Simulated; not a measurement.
# TiTlSb2: what a guessed cell relaxes into

Where does this trial cell of TiTlSb2 go when cell and atoms are let free?

Method: DFT PBE, scalar-relativistic, plane waves, PAW.

### 1 The starting structure

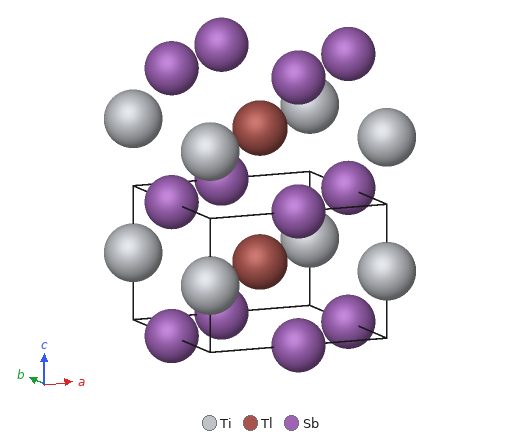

Start, viewed slightly off an axis; titanium light grey, thallium brown, antimony purple. 1×1×2 cells are drawn. Atoms on the faces are drawn again on the opposite ones.

As a file:

```cif
data_structure
_symmetry_space_group_name_H-M 'P 1'
_symmetry_Int_Tables_number 1
_cell_length_a 5.4526
_cell_length_b 5.4526
_cell_length_c 3.8555
_cell_angle_alpha 90.000
_cell_angle_beta 90.000
_cell_angle_gamma 90.000
_cell_volume 114.63
loop_
_atom_site_label
_atom_site_type_symbol
_atom_site_fract_x
_atom_site_fract_y
_atom_site_fract_z
_atom_site_occupancy
Ti1 Ti 0.00000 0.00000 0.50000 1
Tl1 Tl 0.50000 0.50000 0.50000 1
Sb1 Sb 0.00000 0.50000 0.00000 1
Sb2 Sb 0.50000 0.00000 0.00000 1
```

A structure generator made this guess: ordered mixture on the anion sites of caesium chloride (P4/mmm, No. 123). Its size is a rough estimate.

### 2 A first look at the guess

The input, input.yaml:

```yaml
crystal:
  lattice:
    - [5.45256417, 0.0, 0.0]
    - [0.0, 5.45256417, 0.0]
    - [0.0, 0.0, 3.8555451]
  atoms:
    - { symbol: Ti, position: [0.0, 0.0, 0.5] }
    - { symbol: Tl, position: [0.5, 0.5, 0.5] }
    - { symbol: Sb, position: [0.0, 0.5, 0.0] }
    - { symbol: Sb, position: [0.5, 0.0, 0.0] }
basis:
  ecutwfc: 420
kpoints:
  mp_grid: { grid: [4, 4, 4] }
hamiltonian:
  xc: pbe
scf:
  occupations: { method: gaussian, width: 0.1 }
  lower_state_search: "off"
output:
  forces: true
  stress: true
  eigenvalues: true
```

Command:

```console
> dft run input.yaml --threads 1 --pin off --max-ram 2048MiB --backend cpu --events-out ev --progress --plain --runs-dir out
```

What it wrote, shortened:

```text
[...]
SCF converged after 7 iterations
Free energy (F): -26911.518177 eV
[...]
E sigma→0 (E₀):  -26911.501937 eV
Entropy (-TS):   -0.032480 eV (-8.120 meV/atom)
Fermi energy:    9.629088 eV
[...]
--- Forces (eV/Å), atoms counted from 1 ---
  atom   1  Ti     0.00000000     0.00000000     0.00000000
  atom   2  Tl     0.00000000     0.00000000     0.00000000
  atom   3  Sb     0.00000000    -0.00000000     0.00000000
  atom   4  Sb     0.00000000    -0.00000000     0.00000000
[...]
--- Stress (GPa, compression-positive) ---
       -6.636501       0.000000       0.000000
        0.000000      -6.636501       0.000000
        0.000000       0.000000      -6.559285
  P = ⅓ Tr σ = -6.6108 GPa (-66.108 kbar)
--- Band table (eV; the first three rows and the last of 18) ---
[...]
```

Run time: 4.4 s. Hardware: 1 thread of Arm Neoverse V1, shared host; peak memory 0.39 GiB.

The probe gives pressure -6.6 GPa, largest force 0.00 eV/Å, gap on this mesh none (metal). A guess like this is first relaxed loosely on the coarse mesh.

### 3 Coarse relaxation

input.yaml, as its differences from that of step 2:

```diff
@@ -23 +23,6 @@
   eigenvalues: true
+relax:
+  adjacent_minimum: "off"
+  f_tol: 0.04
+  max_steps: 70
+  cell: { stress_tol: 0.4 }
```

Command:

```console
> dft run input.yaml --threads 1 --pin off --max-ram 2048MiB --backend cpu --events-out ev --progress --plain --runs-dir out
```

What it wrote:

```text
Warning: RAYON_NUM_THREADS=1 ignored (pool sized by the plan → 1); use --threads N
Engine: dft, aarch64-unknown-linux-gnu
Pseudopotentials: kind: paw
Pseudopotential: Ti, paw, valence charge 12, recommended cutoff 420 eV (normal), Ti.paw
Pseudopotential: Tl, paw, valence charge 13, recommended cutoff 420 eV (normal), Tl.paw
Pseudopotential: Sb, paw, valence charge 15, recommended cutoff 420 eV (normal), Sb.paw
Functional definition: PBE
  parameter kappa = 0.804
  parameter beta = 0.06672455060314922
  exchange = pbe_x(kappa = kappa, mu = beta*pi^2/3)
  correlation = pbe_c(beta = beta)
Crystal: 4 atoms, lattice volume = 114.627 Å³
Basis set: ecut = 420 eV, 2273 PW (Γ), exchange–correlation on 80×80×54 points (8 copies of the dense FFT grid, shifted against one another)
Bands: 33, of which v1, the nominal top of the filled ones, is band 28 counted from 1 (27 counted from 0)
Symmetry: 16 space group operations
Space group: P4/mmm (ITA 123), of the structure as read, at distance tolerance 4.9e-5 Å
k-points: 18 of 64
Non-local potential: Ti, projectors of the file, l = 0: 3, l = 1: 2, l = 2: 3, l = 3: 1
Non-local potential: Tl, projectors of the file, l = 0: 2, l = 1: 2, l = 2: 2, l = 3: 1
Non-local potential: Sb, projectors of the file, l = 0: 2, l = 1: 2, l = 2: 2, l = 3: 2
PAW form: soft (Blöchl's): semilocal exchange-correlation on the pseudo side does not see the compensation charge
PAW one-centre angular grid: Ti, 590 points (default); XC on 64 Gauss nodes
PAW one-centre angular grid: Tl, 590 points (default); XC on 64 Gauss nodes
PAW one-centre angular grid: Sb, 590 points (default); XC on 64 Gauss nodes
Initial density: superposition of atomic densities (neutral atoms: chi_scale 0, normalization atom), corrected by the library's trained network
Initial wavefunctions: pseudopotential atomic-orbital guess
Functional: x = pbe(κ = 0.804, μ = 0.2195149727645171), c = pbe(β = 0.06672455060314922)
SCF iter   1: F=—  HF=-26911.521941 eV  |F-HF|=—  |Δ(HF+E_count)|=         —  Δρ=6.08e-3  dr2=8.90e-2  ethr=1.77e-3  ⟨swp⟩=6.1  Hψ=2632  notcnv=0
preconditioner: auto → Kerker (q_TF=auto, 2.414 Å⁻¹)  [metal: Δε(μ)=0.022 eV  Ē_g=7.512 eV  σ=0.100 eV  W_gap=0.12  n_scr=30 (ndim 8)  ℏωp=18.0 eV  f_vac=0.000  D(μ)=6.02/eV (n_scr^D=62)]
SCF iter   2: F=—  HF=-26911.518932 eV  |F-HF|=—  |Δ(HF+E_count)|=   3.01e-3  Δρ=3.13e-3  dr2=2.39e-2  ethr=1.62e-4  ⟨swp⟩=1.1  Hψ=743  notcnv=0
SCF iter   3: F=—  HF=-26911.518170 eV  |F-HF|=—  |Δ(HF+E_count)|=   7.62e-4  Δρ=4.03e-4  dr2=2.45e-4  ethr=4.35e-5  ⟨swp⟩=1.4  Hψ=604  notcnv=0
SCF iter   4: F=—  HF=-26911.518190 eV  |F-HF|=—  |Δ(HF+E_count)|=   2.02e-5  Δρ=1.11e-4  dr2=2.59e-5  ethr=4.46e-7  ⟨swp⟩=2.1  Hψ=790  notcnv=0
SCF iter   5: F=—  HF=-26911.518177 eV  |F-HF|=—  |Δ(HF+E_count)|=   1.30e-5  Δρ=4.08e-5  dr2=3.58e-6  ethr=4.70e-8  ⟨swp⟩=3.0  Hψ=1040  notcnv=0
SCF iter   6: F=—  HF=-26911.518177 eV  |F-HF|=—  |Δ(HF+E_count)|=   1.54e-7  Δρ=1.69e-5  dr2=5.11e-7  ethr=6.51e-9  ⟨swp⟩=2.0  Hψ=693  notcnv=0
SCF iter   7: F=-26911.518177 eV  HF=-26911.518177 eV  |F-HF|=3.30e-8  |Δ(HF+E_count)|=   4.19e-8  Δρ=6.44e-6  dr2=4.26e-8  ethr=1.82e-10  ⟨swp⟩=6.4  Hψ=2249  notcnv=0
SCF 1 converged in 7 iterations: F = -26911.518177 eV  dr2 = 4.26e-8
relax step   1: F+E_penalty+E_count = -26911.51817685 eV  Δ(F+E_penalty+E_count) = +0.000e0 eV  max|allowed force component| = 6.094e-29 eV/Å  Δτ_max = 0.0000 Å  P = -6.611 GPa  Ω = 114.627 Å³  (7 SCF iters, dr2 threshold 1.00e-7 eV, accepted)
Crystal: 4 atoms, lattice volume = 98.431 Å³
Basis set: ecut = 420 eV, 1925 PW (Γ), exchange–correlation on 80×80×54 points (8 copies of the dense FFT grid, shifted against one another)
Initial density: handed on by an earlier stage of this run
Initial wavefunctions: those handed on with the density
iter 1 solved again at ethr=2.64e-3 eV; its pass at ethr=3.10e-3 eV (dr2=1.45e0 eV) is discarded
SCF iter   1: F=—  HF=-26912.016007 eV  |F-HF|=—  |Δ(HF+E_count)|=         —  Δρ=2.28e-2  dr2=1.44e0  ethr=2.64e-3  ⟨swp⟩=1.0  Hψ=2942  notcnv=0
preconditioner: auto → Kerker (q_TF=auto, 2.476 Å⁻¹)  [metal: Δε(μ)=0.024 eV  Ē_g=7.855 eV  σ=0.100 eV  W_gap=0.13  n_scr=30 (ndim 8)  ℏωp=19.4 eV  f_vac=0.000  D(μ)=8.14/eV (n_scr^D=104)]
SCF iter   2: F=—  HF=-26911.948825 eV  |F-HF|=—  |Δ(HF+E_count)|=   6.72e-2  Δρ=1.17e-2  dr2=4.11e-1  ethr=2.61e-3  ⟨swp⟩=1.0  Hψ=594  notcnv=0
SCF iter   3: F=—  HF=-26911.919029 eV  |F-HF|=—  |Δ(HF+E_count)|=   2.98e-2  Δρ=1.28e-3  dr2=4.84e-3  ethr=7.48e-4  ⟨swp⟩=1.4  Hψ=608  notcnv=0
SCF iter   4: F=—  HF=-26911.918872 eV  |F-HF|=—  |Δ(HF+E_count)|=   1.57e-4  Δρ=4.17e-4  dr2=2.32e-4  ethr=8.81e-6  ⟨swp⟩=1.9  Hψ=733  notcnv=0
SCF iter   5: F=—  HF=-26911.918872 eV  |F-HF|=—  |Δ(HF+E_count)|=   6.99e-7  Δρ=1.43e-4  dr2=2.11e-5  ethr=4.22e-7  ⟨swp⟩=2.0  Hψ=722  notcnv=0
SCF iter   6: F=—  HF=-26911.918867 eV  |F-HF|=—  |Δ(HF+E_count)|=   4.66e-6  Δρ=3.59e-5  dr2=3.28e-6  ethr=3.84e-8  ⟨swp⟩=2.1  Hψ=1057  notcnv=0
SCF iter   7: F=-26911.918866 eV  HF=-26911.918867 eV  |F-HF|=3.27e-7  |Δ(HF+E_count)|=   4.10e-7  Δρ=1.41e-5  dr2=3.96e-7  ethr=7.27e-10  ⟨swp⟩=4.6  Hψ=2255  notcnv=0
the search or the solves at the SCF's close seem to have found levels that the self-consistency loop had missed (the run counts 1). By its estimate they hold under 1e-12 electrons; where the run keeps them, the occupations were computed again with them
SCF 2 converged in 7 iterations: F = -26911.918866 eV  dr2 = 3.96e-7
relax step   2: F+E_penalty+E_count = -26911.91886631 eV  Δ(F+E_penalty+E_count) = -4.007e-1 eV  max|allowed force component| = 5.049e-29 eV/Å  Δτ_max = 0.0000 Å  P = -0.240 GPa  Ω = 98.431 Å³  energy of the carried Pulay correction = +3.315e-3 eV  (7 SCF iters, dr2 threshold 4.00e-7 eV, accepted)
Basis set: ecut = 420 eV, 1925 PW (Γ), exchange–correlation on 72×72×50 points (8 copies of the dense FFT grid, shifted against one another)
Initial wavefunctions: pseudopotential atomic-orbital guess (no wavefunctions were taken with the density)
iter 1 solved again at ethr=3.63e-8 eV; its pass at ethr=3.10e-3 eV (dr2=2.00e-5 eV) is discarded
SCF iter   1: F=—  HF=-26911.915410 eV  |F-HF|=—  |Δ(HF+E_count)|=         —  Δρ=1.86e-4  dr2=5.09e-6  ethr=3.63e-8  ⟨swp⟩=3.5  Hψ=4249  notcnv=0
preconditioner: auto → Kerker (q_TF=auto, 2.476 Å⁻¹)  [metal: Δε(μ)=0.011 eV  Ē_g=8.051 eV  σ=0.100 eV  W_gap=0.06  n_scr=30 (ndim 8)  ℏωp=19.4 eV  f_vac=0.000  D(μ)=7.05/eV (n_scr^D=68)]
SCF iter   2: F=—  HF=-26911.915370 eV  |F-HF|=—  |Δ(HF+E_count)|=   3.91e-5  Δρ=9.84e-5  dr2=1.52e-6  ethr=9.25e-9  ⟨swp⟩=2.0  Hψ=686  notcnv=0
SCF iter   3: F=—  HF=-26911.915373 eV  |F-HF|=—  |Δ(HF+E_count)|=   2.93e-6  Δρ=9.55e-6  dr2=5.89e-8  ethr=2.77e-9  ⟨swp⟩=2.1  Hψ=858  notcnv=0
SCF iter   4: F=—  HF=-26911.915373 eV  |F-HF|=—  |Δ(HF+E_count)|=   1.70e-8  Δρ=1.82e-6  dr2=7.10e-9  ethr=1.07e-10  ⟨swp⟩=2.5  Hψ=909  notcnv=0
iter 5 did not close the SCF: its close was put off for the readings that it lacked (scf_convergence_deferred on its scf_iter line)
SCF iter   5: F=-26911.915373 eV  HF=-26911.915373 eV  |F-HF|=6.98e-10  |Δ(HF+E_count)|=   2.11e-9  Δρ=8.15e-7  dr2=8.54e-10  ethr=1.29e-11  ⟨swp⟩=2.0  Hψ=735  notcnv=0
SCF iter   6: F=-26911.915373 eV  HF=-26911.915373 eV  |F-HF|=2.91e-11  |Δ(HF+E_count)|=  2.84e-10  Δρ=2.43e-7  dr2=6.44e-11  ethr=1.55e-12  ⟨swp⟩=2.2  Hψ=2075  notcnv=0
SCF 3 converged in 6 iterations: F = -26911.915373 eV  dr2 = 6.44e-11
relax step   3: F+E_penalty+E_count = -26911.91537341 eV  Δ(F+E_penalty+E_count) = +3.493e-3 eV  max|allowed force component| = 3.787e-29 eV/Å  Δτ_max = 0.0000 Å  P = -0.244 GPa  Ω = 98.431 Å³  stress off target by 2.55e-1 GPa  SCF on the basis re-selected at this cell (its energy is not comparable with the rows above)  (6 SCF iters)
basis re-selected at this cell: Δ(F+E_penalty+E_count) = +3.493e-3 eV, ΔP = -0.005 GPa vs the last step (what re-selecting the basis moved, of the pressure what is left beyond the Pulay correction that the steps carried, after the strain that the cell walked since its last selection, with what the two solves' SCF thresholds leave and, on support functions, any second-order correction that the steps lacked; it is no measure of the basis error at this ecutwfc). The dense FFT grid was sized anew with the basis: this SCF ran on 36×36×25 points, the steps before it on 40×40×27, so part of this shift can come from that change (see relax.cell in the input reference). This SCF's stress stands 2.55e-1 GPa from its target on what of the cell is left free (relax.cell.stress_tol is 4.00e-1 GPa) and its largest allowed force component is 3.79e-29 eV/Å (relax.f_tol is 4.00e-2 eV/Å): within both
SCF converged after 6 iterations
Free energy (F): -26911.915373 eV
Harris-Foulkes:  -26911.915373 eV  (|F-HF|=2.91e-11)
Internal energy: -26911.880120 eV  (E = F + TS)
E sigma→0 (E₀):  -26911.897747 eV
Entropy (-TS):   -0.035253 eV (-8.813 meV/atom)
Fermi energy:    11.941634 eV
--- Per-component energies (eV) ---
  E_band       = -430.193963
  E_kinetic    = 1019.040897
  E_local      = -4551.395814  (includes V_loc(G=0)·N_el)
  E_nonlocal   = 1052.002526
  E_hartree    = 1970.274076
  E_xc         = -604.500075
  E_vxc        = -456.000857  (∫ρ·V_xc dr)
  E_paw        = -20363.772064  (= ΣΔE_a)
  E_vpaw       = -1434.389035  (= ΣTr[D̂ρ^β])
  E_aug_tail   = 0.000154  (compensation charges beyond the density's cutoff)
  E_ewald      = -5433.529820
  E_smearing   = -0.035253  (= −TS)
  E_closure    = 0.000000  (closes the sum)
  Σ components = -26911.915373   (vs F -26911.915373, Δ=0.00e0)
--- Forces (eV/Å), atoms counted from 1 ---
  atom   1  Ti    -0.00000000    -0.00000000     0.00000000
  atom   2  Tl     0.00000000     0.00000000     0.00000000
  atom   3  Sb     0.00000000    -0.00000000     0.00000000
  atom   4  Sb     0.00000000     0.00000000     0.00000000
  max |Σ_I F_I| component: 5.05e-29 eV/Å
--- Stress (GPa, compression-positive) ---
       -0.238410      -0.000000       0.000000
       -0.000000      -0.238410       0.000000
        0.000000       0.000000      -0.255380
  P = ⅓ Tr σ = -0.2441 GPa (-2.441 kbar)
--- Band table (eV; the first three rows and the last of 18) ---
  k-point 0: bands = ["-45.7233", "-21.9964", "-21.9964", "-21.9184", "-17.1151", "-17.0979", "-17.0842", "-17.0842", "-17.0637", "-17.0186", "-16.9899", "-16.9794", "-16.9794", "-16.9735", "0.0514", "0.2007", "0.3452", "0.5226", "0.5420", "0.5420", "3.6915", "7.5546", "7.5546", "7.5965", "11.5085", "11.6865", "11.7959", "11.7959", "11.9363", "12.4531", "12.4531", "12.8053", "13.9463"]
  k-point 1: bands = ["-45.7223", "-21.9954", "-21.9954", "-21.9350", "-17.1086", "-17.0916", "-17.0882", "-17.0882", "-17.0631", "-17.0184", "-16.9823", "-16.9823", "-16.9803", "-16.9647", "0.3090", "0.4233", "0.4233", "0.4846", "0.5320", "0.7336", "4.0082", "6.5672", "8.1771", "8.1771", "10.0626", "10.7549", "11.4217", "11.4217", "12.0825", "12.1199", "13.5911", "13.5911", "13.9875"]
  k-point 2: bands = ["-45.7214", "-21.9944", "-21.9944", "-21.9516", "-17.1026", "-17.0922", "-17.0922", "-17.0861", "-17.0625", "-17.0181", "-16.9853", "-16.9853", "-16.9702", "-16.9550", "0.3126", "0.3126", "0.4158", "0.5414", "0.6303", "1.9596", "4.4908", "4.4932", "8.8807", "8.8807", "9.0174", "11.1569", "12.2448", "12.2613", "12.3192", "12.3192", "12.5317", "12.5317", "13.3796"]
  k-point 17: bands = ["-45.7214", "-21.9936", "-21.9936", "-21.9504", "-17.0985", "-17.0956", "-17.0956", "-17.0878", "-17.0409", "-17.0409", "-16.9929", "-16.9832", "-16.9616", "-16.9616", "0.1357", "0.1357", "0.5116", "0.5294", "0.6745", "3.6679", "3.6679", "6.2055", "7.1004", "7.5922", "7.5922", "8.0920", "11.6522", "12.1273", "12.5791", "12.5791", "12.6557", "13.7195", "14.1175"]
--- Relaxed structure (2 steps of the walk, 2 accepted, 1 SCFs on fresh bases) ---
  F+E_penalty+E_count = -26911.91537341 eV   max|allowed force component| = 3.787e-29 eV/Å   (the final SCF, on the basis selected at the relaxed cell)
  cell:  # Å, volume = 98.4311 Å³
    - [5.1809080167169475, 1.729426616141332e-33, 0.0]
    - [1.729426616141332e-33, 5.1809080167169475, 0.0]
    - [0.0, 0.0, 3.6670822278206336]
  atoms:
    - { symbol: Ti, position: [-3.72531927161329e-36, -2.5737787947340145e-85, 0.49999999999999994] }
    - { symbol: Tl, position: [0.49999999999999994, 0.49999999999999994, 0.49999999999999994] }
    - { symbol: Sb, position: [-2.414558787156761e-35, 0.49999999999999994, 0.0] }
    - { symbol: Sb, position: [0.49999999999999994, 2.1382117680737565e-50, 0.0] }
```

It took 14 s on 1 thread of Arm Neoverse V1, shared host; peak memory 0.41 GiB.

Step by step:

```csv
step,energy from step 1 (eV/cell),largest force component (eV/Å),pressure (GPa),volume (Å³)
1,0.0000,0.0000,-6.61,114.63
2,-0.4007,0.0000,-0.24,98.43
3,-0.3972,0.0000,-0.24,98.43
```

Step 1 is the start. Step 3 repeats the geometry before it on a plane-wave basis chosen anew for that cell, so its energy need not be comparable with the rows above.

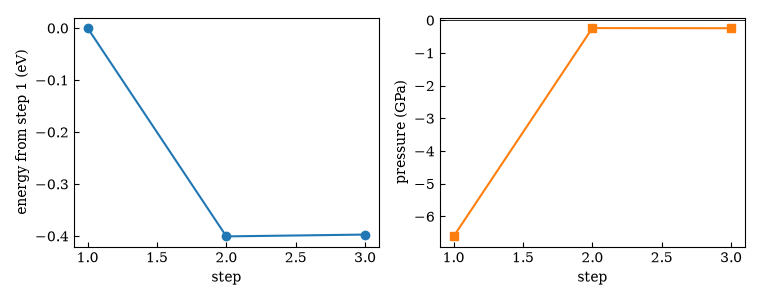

Energy and pressure along the relaxation.

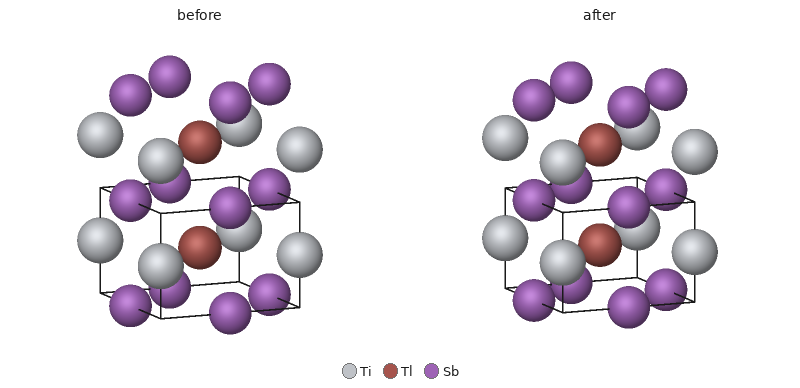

The structure before (left) and after (right) the relaxation, drawn at the same scale.

|  | before | after | change |
| --- | --- | --- | --- |
| a (Å) | 5.453 | 5.181 | -5.0 % |
| b (Å) | 5.453 | 5.181 | -5.0 % |
| c (Å) | 3.856 | 3.667 | -4.9 % |
| volume (Å³/atom) | 28.66 | 24.61 | -14.1 % |
| shortest distance (Å) | 3.339 | 3.174 | -5.0 % |
| space group (0.01 Å) | P4/mmm | P4/mmm | same |

The run keeps the 16 symmetry operations of the start, so it could not have lowered the symmetry.

### 4 Another rough relaxation

The end of the coarse run is made exact in the group found at a tolerance of 0.06 Å and reduced to its primitive cell.

input.yaml, as its differences from that of step 3:

```diff
@@ -2,5 +2,5 @@
   lattice:
-    - [5.45256417, 0.0, 0.0]
-    - [0.0, 5.45256417, 0.0]
-    - [0.0, 0.0, 3.8555451]
+    - [5.1809080167, 0.0, 0.0]
+    - [0.0, 5.1809080167, 0.0]
+    - [0.0, 0.0, 3.6670822278]
   atoms:
@@ -13,3 +13,3 @@
 kpoints:
-  mp_grid: { grid: [4, 4, 4] }
+  mp_grid: { grid: [4, 4, 6] }
 hamiltonian:
```

Command:

```console
> dft run input.yaml --threads 1 --pin off --max-ram 2048MiB --backend cpu --events-out ev --progress --plain --runs-dir out
```

What it wrote, shortened:

```text
[...]
relax step   6: F+E_penalty+E_count = -26911.98153095 eV  Δ(F+E_penalty+E_count) = +2.069e-4 eV  max|allowed force component| = 3.787e-29 eV/Å  Δτ_max = 0.0000 Å  P = +0.050 GPa  Ω = 97.613 Å³  stress off target by 5.12e-2 GPa  SCF on the basis re-selected at this cell (its energy is not [...]
SCF converged after 7 iterations
Free energy (F): -26911.981531 eV
[...]
E sigma→0 (E₀):  -26911.968282 eV
Entropy (-TS):   -0.026498 eV (-6.624 meV/atom)
Fermi energy:    12.163889 eV
[...]
--- Forces (eV/Å), atoms counted from 1 ---
  atom   1  Ti    -0.00000000    -0.00000000     0.00000000
  atom   2  Tl     0.00000000     0.00000000     0.00000000
  atom   3  Sb     0.00000000     0.00000000     0.00000000
  atom   4  Sb     0.00000000     0.00000000     0.00000000
[...]
--- Stress (GPa, compression-positive) ---
        0.051199       0.000000       0.000000
        0.000000       0.051199       0.000000
        0.000000       0.000000       0.048240
  P = ⅓ Tr σ = 0.0502 GPa (0.502 kbar)
--- Band table (eV; the first three rows and the last of 24) ---
[...]
--- Relaxed structure (5 steps of the walk, 4 accepted, 1 SCFs on fresh bases) ---
  F+E_penalty+E_count = -26911.98153095 eV   max|allowed force component| = 3.787e-29 eV/Å   (the final SCF, on the basis selected at the relaxed cell)
  cell:  # Å, volume = 97.6130 Å³
    - [5.089523876095458, 1.0805351549356304e-34, 0.0]
    - [1.0805351549356304e-34, 5.089523876095458, 0.0]
    - [0.0, 0.0, 3.7683669557572923]
  atoms:
    - { symbol: Ti, position: [-1.3014162816919172e-34, -2.3249381332479774e-35, 0.5] }
    - { symbol: Tl, position: [0.5, 0.5, 0.5] }
    - { symbol: Sb, position: [1.8612437775420256e-34, 0.5, 0.0] }
    - { symbol: Sb, position: [0.5, -4.662582086293153e-36, 0.0] }
```

It took 32 s on 1 thread of Arm Neoverse V1, shared host; peak memory 0.41 GiB.

### 5 Spin check on a coarse mesh

The input, input.yaml:

```yaml
crystal:
  lattice:
    - [5.0895238761, 0.0, 0.0]
    - [0.0, 5.0895238761, 0.0]
    - [0.0, 0.0, 3.7683669558]
  atoms:
    - { symbol: Ti, position: [0.0, 0.0, 0.5], spin: 1.0 }
    - { symbol: Tl, position: [0.5, 0.5, 0.5] }
    - { symbol: Sb, position: [0.0, 0.5, 0.0] }
    - { symbol: Sb, position: [0.5, 0.0, 0.0] }
basis:
  ecutwfc: 420
kpoints:
  mp_grid: { grid: [4, 4, 4] }
hamiltonian:
  xc: pbe
scf:
  occupations: { method: gaussian, width: 0.1 }
  lower_state_search: "off"
output:
  forces: true
  stress: true
  eigenvalues: true
  populations: true
magnetization:
  spin_polarized: true
```

Command:

```console
> dft run input.yaml --threads 1 --pin off --max-ram 2048MiB --backend cpu --events-out ev --progress --plain --runs-dir out
```

What it wrote, shortened:

```text
[...]
SCF converged after 14 iterations
Magnetization: 1.1765 μB (28.0883 up, 26.9117 down)
Absolute magnetization: 1.2635 μB (∫|ρ↑−ρ↓|, with the PAW one-centre terms)
Spin contamination: 0.0526 ħ² per cell (⟨S²⟩ above its minimum at these occupations)
Per-site moments (μB) at R_I (Å): [(0.9819148047933624, 1.3061316454764509), (0.016598689641420354, 1.3061316454764509), (-0.01204082632070947, 1.3061316454764509), (-0.012040826320709325, 1.3061316454764509)]
Free energy (F): -26911.969858 eV
[...]
E sigma→0 (E₀):  -26911.958491 eV
Entropy (-TS):   -0.022735 eV (-5.684 meV/atom)
Fermi energy:    12.111609 eV
[...]
--- Forces (eV/Å), atoms counted from 1 ---
  atom   1  Ti     0.00000000     0.00000000     0.00000000
  atom   2  Tl     0.00000000     0.00000000     0.00000000
  atom   3  Sb     0.00000000    -0.00000000     0.00000000
  atom   4  Sb     0.00000000    -0.00000000     0.00000000
[...]
--- Stress (GPa, compression-positive) ---
        0.496024       0.000000       0.000000
        0.000000       0.496024       0.000000
        0.000000       0.000000       0.562756
  P = ⅓ Tr σ = 0.5183 GPa (5.183 kbar)
--- Band table (eV; the first three rows and the last of 36) ---
[...]
--- Löwdin populations: 4 sites ---
  site symbol       q [e]    m [muB]
     0     Ti     11.3800     1.1864
     1     Tl     13.4848     0.0204
     2     Sb     14.9689    -0.0315
     3     Sb     14.9689    -0.0315
  spilling = 0.003590 (of n_electrons = 55.000000)
```

Run time: 14 s. Hardware: 1 thread of Arm Neoverse V1, shared host; peak memory 0.42 GiB.

Site by site:

| atom | moment in the atom's sphere (μB) | Löwdin electrons |
| --- | --- | --- |
| Ti1 | 0.98 | 11.38 |
| Tl2 | 0.02 | 13.48 |
| Sb3 | -0.01 | 14.97 |
| Sb4 | -0.01 | 14.97 |

The Löwdin counts miss 0.20 of the 55 electrons, which the atomic orbitals do not span, so they are no charges.

The same cell is solved with trial moments on Ti. The largest site moment that stays is 0.98 μB and the cell's total 1.18 μB. The workflow keeps spin only above 0.25 μB on a site, so spin is kept from here on.

(Part 1 of 2 ends here.)
